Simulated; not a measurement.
Single-point calculation, with input and output: GdP (part 1 of 2)

System: GdP (8 atoms in the cell).
Method: DFT PBE+U, scalar-relativistic, plane waves, PAW, Ueff = 6 eV on Gd f, spin-polarised.

The structure was built on a prototype by a generator; it need not be a known phase. It belongs to a series of runs on one base structure; here: coarse mesh, to find the state of the open shells. Figures and captions count atoms from 1; the log counts them from 0 in places.

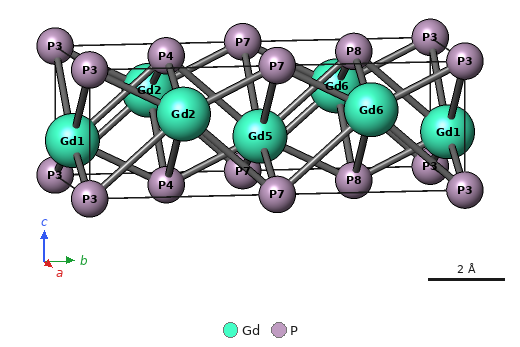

Figure 1. The structure as given in the input (ball-and-stick view of the cell of the calculation, seen slightly off an axis; atoms are numbered from 1 in the order of the input). An atom can appear more than once, as a periodic image.

**The input**
```yaml
crystal:
  lattice:
    - [5.0723046535, 0.0, 0.0]
    - [0.0, 10.144609307, 0.0]
    - [0.0, 0.0, 3.455917048]
  atoms:
    - { symbol: Gd, position: [0.5, 0.0, 0.3598196027], spin: 7.0 }
    - { symbol: Gd, position: [1.0, 0.25, 0.6401803973], spin: 7.0 }
    - { symbol: P, position: [0.0, 0.0, 0.0] }
    - { symbol: P, position: [0.5, 0.25, 1.0] }
    - { symbol: Gd, position: [0.5, 0.5, 0.3598196027], spin: -7.0 }
    - { symbol: Gd, position: [1.0, 0.75, 0.6401803973], spin: -7.0 }
    - { symbol: P, position: [0.0, 0.5, 0.0] }
    - { symbol: P, position: [0.5, 0.75, 1.0] }
basis:
  ecutwfc: 420
  ecutrho_ratio: 4
kpoints:
  mp_grid: { grid: [3, 2, 4] }
hamiltonian:
  xc: pbe
  hubbard: { sites: [{ species: Gd, l: f, u_eff: 6.0 }] }
scf:
  occupations: { method: gaussian, width: 0.05 }
output:
  forces: true
  stress: true
  eigenvalues: true
  populations: true
  hubbard: { sites: [{ species: Gd, l: f }] }
magnetization:
  spin_polarized: true
```

Run on 2 threads of Arm Neoverse V2, 24 GiB of memory available, shared host.

Run as:
```bash
dft run input.yaml --threads 2 --pin off --max-ram 2662MiB --backend cpu --events-out ev --progress --plain --runs-dir out
```

**Log**
```
Gd: projections on atomic orbitals take those of the free atom [Kr 4d10] 4f7 5s2 5p6 5d1 6s2, of charge +0.00 (hamiltonian.pseudopotentials.projection_atoms); the dataset's partial waves leave at most 2.5e-4 of an orbital's norm unspanned inside its sphere
P: projections on atomic orbitals take those of the free atom [Ne] 3s2 3p3, of charge +0.00 (hamiltonian.pseudopotentials.projection_atoms); the dataset's partial waves leave at most 1.0e-7 of an orbital's norm unspanned inside its sphere
Engine: dft, aarch64-unknown-linux-gnu
Pseudopotentials: kind: paw
Pseudopotential: Gd, paw, valence charge 18, recommended cutoff 420 eV (normal), Gd.paw
Pseudopotential: P, paw, valence charge 5, recommended cutoff 420 eV (normal), P.paw
Functional definition: PBE
  parameter kappa = 0.804
  parameter beta = 0.06672455060314922
  exchange = pbe_x(kappa = kappa, mu = beta*pi^2/3)
  correlation = pbe_c(beta = beta)
Crystal: 8 atoms, lattice volume = 177.830 Å³
Basis set: ecut = 420 eV, 3483 PW (Γ), exchange–correlation on 72×144×48 points (8 copies of the dense FFT grid, shifted against one another)
Bands: 72, of which v1, the nominal top of the filled ones, is band 46 counted from 1 (45 counted from 0)
Symmetry: 4 space group operations
Space group: P21/m (ITA 11), of the structure as read, at distance tolerance 5.6e-5 Å
Magnetic group: BNS 11.55 (UNI 62), of the structure as read, at distance tolerance 5.6e-5 Å
k-points: 12 of 24
Non-local potential: Gd, projectors of the file, l = 0: 3, l = 1: 2, l = 2: 2, l = 3: 3
Non-local potential: P, projectors of the file, l = 0: 2, l = 1: 2, l = 2: 2
PAW form: soft (Blöchl's): semilocal exchange-correlation on the pseudo side does not see the compensation charge
PAW one-centre angular grid: Gd, 590 points (default); XC on 64 Gauss nodes
PAW one-centre angular grid: P, 110 points (default); XC on 64 Gauss nodes
Initial density: superposition of atomic densities (chi_scale 0.1, normalization cell, long waves kept (reshape's long-wave potential 0.00 eV rms))
Starting magnetic order: antiferromagnet; a translation exchanges its spin sublattices: spin-degenerate at every k-point
Initial wavefunctions: pseudopotential atomic-orbital guess
Functional: x = pbe(κ = 0.804, μ = 0.2195149727645171), c = pbe(β = 0.06672455060314922)
SCF iter   1: F=—  HF=-40358.502598 eV  |F-HF|=—  |Δ(HF+E_count)|=         —  Δρ=3.52e-2 (↑3.52e-2 ↓3.52e-2)  dr2=2.28e0  dr2_m=1.44e0  M=-0.000 μB ∫|m|=28.441 μB  β_m=0.30  ethr=3.10e-3  ⟨swp⟩=6.8  Hψ=7244  notcnv=0  defer=22
preconditioner: auto → Kerker (q_TF=auto, 2.444 Å⁻¹)  [metal: Δε(μ)=0.034 eV  Ē_g=13.252 eV  σ=0.050 eV  W_gap=0.34  n_scr=42 (ndim 8)  ℏωp=25.5 eV  f_vac=0.000  D(μ)=3.94/eV (n_scr^D=22)]
spin=Collinear: Kerker preconditioning applied to the charge; magnetization (m = ρ↑ − ρ↓) channel mixes plain (no charge-response kernel on spin).
SCF iter   2: F=—  HF=-40359.179370 eV  |F-HF|=—  |Δ(HF+E_count)|=   6.77e-1  Δρ=2.74e-2 (↑2.74e-2 ↓2.74e-2)  dr2=1.34e0  dr2_m=8.77e-1  M=0.000 μB ∫|m|=28.614 μB  β_m=0.58  ethr=2.48e-3  ⟨swp⟩=1.0  Hψ=1992  notcnv=0
SCF iter   3: F=—  HF=-40360.166958 eV  |F-HF|=—  |Δ(HF+E_count)|=   9.88e-1  Δρ=3.35e-3 (↑3.35e-3 ↓3.35e-3)  dr2=9.13e-2  dr2_m=9.81e-4  M=0.000 μB ∫|m|=29.053 μB  β_m=0.56  ethr=1.45e-3  ⟨swp⟩=3.2  Hψ=3427  notcnv=0
SCF iter   4: F=—  HF=-40360.133693 eV  |F-HF|=—  |Δ(HF+E_count)|=   3.33e-2  Δρ=1.49e-3 (↑1.49e-3 ↓1.49e-3)  dr2=1.35e-2  dr2_m=1.25e-3  M=0.000 μB ∫|m|=29.092 μB  β_m=0.78  ethr=9.93e-5  ⟨swp⟩=4.0  Hψ=4570  notcnv=0
SCF iter   5: F=—  HF=-40360.138355 eV  |F-HF|=—  |Δ(HF+E_count)|=   4.66e-3  Δρ=6.24e-4 (↑6.24e-4 ↓6.24e-4)  dr2=2.64e-3  dr2_m=1.85e-4  M=0.000 μB ∫|m|=29.115 μB  β_m=0.84  ethr=1.46e-5  ⟨swp⟩=2.5  Hψ=3478  notcnv=0
SCF iter   6: F=—  HF=-40360.137857 eV  |F-HF|=—  |Δ(HF+E_count)|=   4.98e-4  Δρ=1.73e-4 (↑1.73e-4 ↓1.73e-4)  dr2=1.83e-4  dr2_m=1.77e-6  M=-0.000 μB ∫|m|=29.131 μB  β_m=0.92  ethr=2.87e-6  ⟨swp⟩=2.1  Hψ=3448  notcnv=0
SCF iter   7: F=—  HF=-40360.137824 eV  |F-HF|=—  |Δ(HF+E_count)|=   3.31e-5  Δρ=4.17e-5 (↑4.17e-5 ↓4.16e-5)  dr2=1.31e-5  dr2_m=8.29e-7  M=-0.000 μB ∫|m|=29.134 μB  β_m=0.96  ethr=1.99e-7  ⟨swp⟩=2.4  Hψ=2856  notcnv=0
Initial density: handed on by an earlier stage of this run
iter 1 solved again at ethr=1.50e-8 eV; its pass at ethr=1.09e-6 eV (dr2=1.38e-5 eV) is discarded
SCF iter   1: F=—  HF=-40360.137879 eV  |F-HF|=—  |Δ(HF+E_count)|=         —  Δρ=7.06e-5 (↑7.06e-5 ↓7.03e-5)  dr2=2.46e-5  dr2_m=3.92e-6  M=-0.000 μB ∫|m|=29.132 μB  ethr=1.50e-8  ⟨swp⟩=3.0  Hψ=13971  notcnv=0
iteration 1: the SCF starts in the orbital order of the open f shells that the search before it chose, by its bands or by converging an SCF in each of two, with that order's moments; no other order was found more than 0.2 meV higher (one found slightly lower counts as degenerate)
preconditioner: auto → Resta (q_TF=auto, 2.444 Å⁻¹)  ε∞=4.7  [insulator: Δε(μ)=0.237 eV  Ē_g=13.303 eV  σ=0.050 eV  W_gap=1.00  n_scr=42 (ndim 8)  ℏωp=25.5 eV  f_vac=0.000  D(μ)=0.02/eV (n_scr^D=0)  ε∞_Penn≈4.7]
spin=Collinear: Resta preconditioning applied to the charge; magnetization (m = ρ↑ − ρ↓) channel mixes plain (no charge-response kernel on spin).
SCF iter   2: F=—  HF=-40360.137905 eV  |F-HF|=—  |Δ(HF+E_count)|=         —  Δρ=7.97e-5 (↑7.92e-5 ↓7.97e-5)  dr2=6.24e-5  dr2_m=1.32e-6  M=0.000 μB ∫|m|=29.130 μB  β_m=0.30  ethr=1.50e-8  ⟨swp⟩=2.9  Hψ=3034  notcnv=0
Mixer restart at iter 2: flushing history
SCF iter   3: F=—  HF=-40360.137883 eV  |F-HF|=—  |Δ(HF+E_count)|=   2.19e-5  Δρ=3.47e-5 (↑3.45e-5 ↓3.47e-5)  dr2=1.36e-5  dr2_m=1.78e-7  M=0.000 μB ∫|m|=29.130 μB  β_m=0.38  ethr=1.50e-8  ⟨swp⟩=2.0  Hψ=2832  notcnv=0
SCF iter   4: F=—  HF=-40360.137879 eV  |F-HF|=—  |Δ(HF+E_count)|=   4.23e-6  Δρ=8.36e-6 (↑8.36e-6 ↓8.36e-6)  dr2=9.49e-7  dr2_m=4.34e-9  M=0.000 μB ∫|m|=29.131 μB  β_m=0.57  ethr=1.48e-8  ⟨swp⟩=2.0  Hψ=2360  notcnv=0
SCF iter   5: F=—  HF=-40360.137879 eV  |F-HF|=—  |Δ(HF+E_count)|=         —  Δρ=1.92e-6 (↑1.92e-6 ↓1.92e-6)  dr2=3.57e-8  dr2_m=3.51e-10  M=0.000 μB ∫|m|=29.131 μB  β_m=0.57  ethr=1.09e-10  ⟨swp⟩=6.7  Hψ=8687  notcnv=0
Mixer restart at iter 5: flushing history
SCF iter   6: F=—  HF=-40360.137879 eV  |F-HF|=—  |Δ(HF+E_count)|=         —  Δρ=1.02e-6 (↑1.02e-6 ↓1.02e-6)  dr2=1.03e-8  dr2_m=9.16e-11  M=-0.000 μB ∫|m|=29.131 μB  β_m=0.57  ethr=3.88e-11  ⟨swp⟩=2.9  Hψ=2596  notcnv=0
Mixer restart at iter 6: flushing history
SCF iter   7: F=-40360.137879 eV  HF=-40360.137879 eV  |F-HF|=2.18e-11  |Δ(HF+E_count)|=   2.62e-9  Δρ=6.33e-7 (↑6.33e-7 ↓6.33e-7)  dr2=3.43e-9  dr2_m=3.39e-11  M=0.000 μB ∫|m|=29.131 μB  ethr=1.12e-11  ⟨swp⟩=1.2  Hψ=4398  notcnv=0
SCF 1 converged in 7 iterations: F = -40360.137879 eV  dr2 = 3.43e-9
  greatest PAW one-centre occupation: 0.998 electrons in one spin orbital (limit 2), on the Gd atom at site 1 (counted from 0), in its partial waves of l = 0
WARN: an SCF from ferromagnetic starting moments (-7.00, -7.00, 0.00, 0.00, -7.00, -7.00, 0.00, 0.00 Bohr magnetons, atom by atom) was not made, by what the run has read of turns of its moments that order reads lower: the deck asks for what bars it, or types moments that do (magnetization.spin_polarized, in the input reference, names some of the keys), or the run goes by scf.lower_state_search: light, the default, which as a rule tries one only behind a close that has lost an order of both signs, or on which an open d or half-filled 4f shell of a PAW file has lost a moment that was set nearer to Hund's than to what is left; or, under a Hubbard U, one that names an f shell that the input leaves bare beside given moments, or a larger moment for a shell of low spin that is given one. standard, with a start from the atoms, tries one behind each close (in a relaxation, ahead of its steps or at their end). To set out from that order, type those moments (crystal.atoms[].spin; where shells were raised to Hund's moment, beside crystal.symmetry.detect: false) under scf.lower_state_search: light. The bands of the close that named these starting moments, or of the one ahead of a search that led to it (under cold or Methfessel-Paxton smearing those of the Gaussian ahead of it) read a cost of -6.45 meV for the turn to them, carried on from a small turn
SCF converged after 14 iterations (7 of them in the search for the orbital order of the open f shells)
Magnetization: 0.0000 μB (46.0000 up, 46.0000 down)
Absolute magnetization: 29.1318 μB (∫|ρ↑−ρ↓|, with the PAW one-centre terms)
Spin contamination: 14.2567 ħ² per cell (⟨S²⟩ above its minimum at these occupations)
Per-site moments (μB) at R_I (Å): [(7.057061398136535, 1.1651484036394046), (7.057061398136534, 1.1651484036394046), (-0.030295338924126475, 1.1651484036394046), (-0.030295338924126617, 1.1651484036394046), (-7.057061394832604, 1.1651484036394046), (-7.057061394832603, 1.1651484036394046), (0.030295327397649317, 1.1651484036394046), (0.03029532739764911, 1.1651484036394046)]
Free energy (F): -40360.137879 eV
Harris-Foulkes:  -40360.137879 eV  (|F-HF|=2.18e-11)
Internal energy: -40360.137856 eV  (E = F + TS)
E sigma→0 (E₀):  -40360.137867 eV
Entropy (-TS):   -0.000023 eV (-0.003 meV/atom)
Fermi energy:    12.654436 eV
--- Per-component energies (eV) ---
  E_band       = -76.818575
  E_kinetic    = 1902.989380
  E_local      = -8679.234571  (includes V_loc(G=0)·N_el)
  E_nonlocal   = 1276.188913
  E_hartree    = 3603.111882
  E_xc         = -1187.505802
  E_vxc        = -1265.869754  (∫ρ·V_xc dr)
  E_hubbard    = 0.438108  (on-site DFT+U / exact-exchange correction)
  E_vhub       = -83.460452  (the Hubbard potential's part of the band-sum identity)
  E_paw        = -28066.503607  (= ΣΔE_a)
  E_vpaw       = -433.655749  (= ΣTr[D̂ρ^β])
  E_aug_tail   = 0.000013  (compensation charges beyond the density's cutoff)
  E_ewald      = -9209.622170
  E_smearing   = -0.000023  (= −TS)
  E_closure    = 0.000000  (closes the sum)
  Σ components = -40360.137879   (vs F -40360.137879, Δ=0.00e0)
```

The PBE+U single point behind this (8 atoms in its input) needed 40 s on 2 threads of Arm Neoverse V2. The machine was shared with other jobs. The program was a development build.
